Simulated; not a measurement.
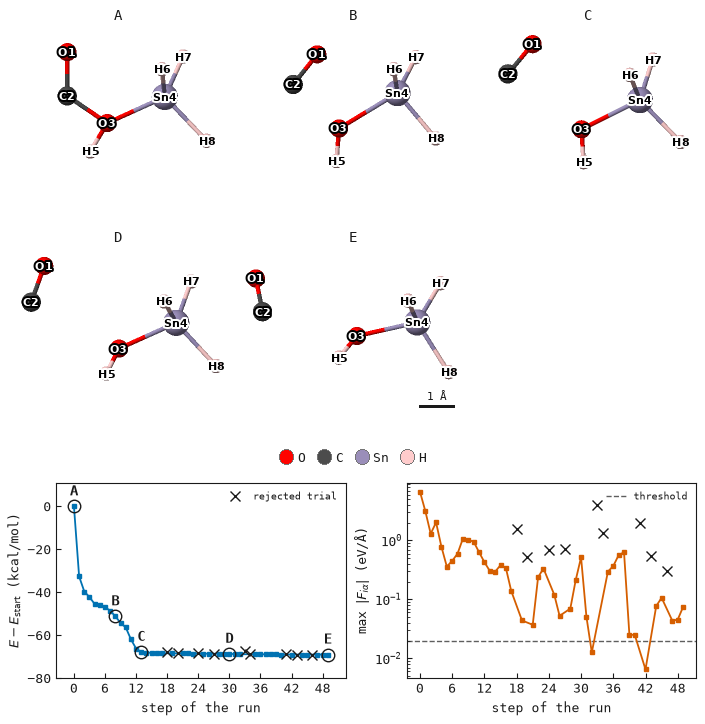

Frames of a relaxation of CH$_{4}$O$_{2}$Sn, marked on the history of the run. A ball-and-stick model, seen at a tilt.

The run was meant to prepare an end point of a later path (hydrogen shift) calculation, from a guessed geometry; whether the relaxed structure still is that end point isn't judged here.

All numbers below come from UKS PBE0/def2-SVP.

Input
```yaml
crystal:
  periodic: [false, false, false]
  atoms:
    - { symbol: O, position_ang: [1.35, -0.6946, 1.4113] }
    - { symbol: C, position_ang: [1.6117, 0.2247, 0.5513] }
    - { symbol: O, position_ang: [0.6677, 0.6598, -0.4203] }
    - { symbol: Sn, position_ang: [-1.093, -0.0639, -0.5171] }
    - { symbol: H, position_ang: [1.31645, 1.2984, -0.80941] }
    - { symbol: H, position_ang: [-2.0012, 0.2573, 0.9916] }
    - { symbol: H, position_ang: [-1.0702, -1.7999, -0.7842] }
    - { symbol: H, position_ang: [-1.9839, 0.7134, -1.8388] }
magnetization:
  spin_polarized: true
basis:
  gaussian: { orbitals: def2-SVP }
hamiltonian:
  xc: pbe0
relax:
  f_tol: 0.02
  max_steps: 50
```

Run as
```bash
dft run input.yaml --threads 2 --pin off --max-ram 3072MiB --backend cpu --events-out ev --progress --plain --runs-dir out
```

### Describe the path.

The relaxation stopped without meeting its thresholds, so the last structure isn't shown to be converged. It used up its limit of 50 steps. O1 moves most after the best rigid fit: 1.45 Å. By element the largest moves are O 1.45 Å, C 1.19 Å, H 0.73 Å, Sn 0.52 Å. Some distances before and after: O1–Sn4 3.176 → 5.002 Å, C2–Sn4 2.922 → 4.562 Å, C2–O3 1.423 → 2.864 Å, O1–C2 1.286 → 1.129 Å. Bonds break, among them: C2–O3 (1.42 → 2.86 Å). Among the angles between lasting bonds that change: Sn4–O3–H5 146.1° → 112.8°, O3–Sn4–H7 111.8° → 102.7°, H6–Sn4–H7 108.2° → 112.6°. Among other motions, groups turn about O3–Sn4 by about 60°. After 40 accepted moves (49 points after the start) the energy has fallen by 69.0 kcal/mol. The largest force component goes from 6.7 to 0.074 eV/Å. The line search rejected the trial steps at points 18, 20, 24, 27, 33, 34, 41, 43 and more of the run, counted from 0. The forces were under the threshold at step 32 (counted from 0), but the run went on from there. From step 0 to 8: O1 moves most (0.45 Å), energy −51.2 kcal/mol. From step 8 to 13: O and C atoms move most (0.69 Å), energy −16.6 kcal/mol. From step 13 to 30: O1 moves most (0.53 Å), energy −0.88 kcal/mol. From step 30 to 49: O1 moves most (0.73 Å), energy −0.35 kcal/mol.

```csv
step,"E − E(0), kcal/mol","largest force component, eV/Å",note
0,0.00,6.7160,
1,-32.60,3.1463,
2,-39.61,1.2975,
3,-42.21,2.0190,
4,-45.43,0.7802,
5,-46.06,0.3609,
6,-46.90,0.4497,
7,-48.55,0.5971,
8,-51.19,1.0742,
9,-54.21,1.0202,
10,-56.35,0.9524,
12,-66.19,0.4291,
14,-68.09,0.2946,
16,-68.23,0.3410,
18,-67.81,1.5406,rejected
20,-68.37,0.5264,rejected
22,-68.45,0.2382,
24,-68.39,0.6974,rejected
26,-68.57,0.0526,
28,-68.60,0.0699,
31,-68.73,0.0508,
33,-67.15,3.9563,rejected
35,-68.81,0.2960,
37,-68.84,0.5632,
39,-68.92,0.0252,
41,-68.52,1.9491,rejected
43,-68.93,0.5450,rejected
45,-68.97,0.1064,
47,-68.97,0.0435,
49,-68.98,0.0744,
```

Cost: the PBE0/def2-SVP relaxation behind this (8 atoms in its input) lasted 1.9 min of wall time on 2 threads of Intel Xeon Platinum 8488C (Sapphire Rapids), with a peak memory of 0.27 GiB. The host was shared, and the program was a development build.
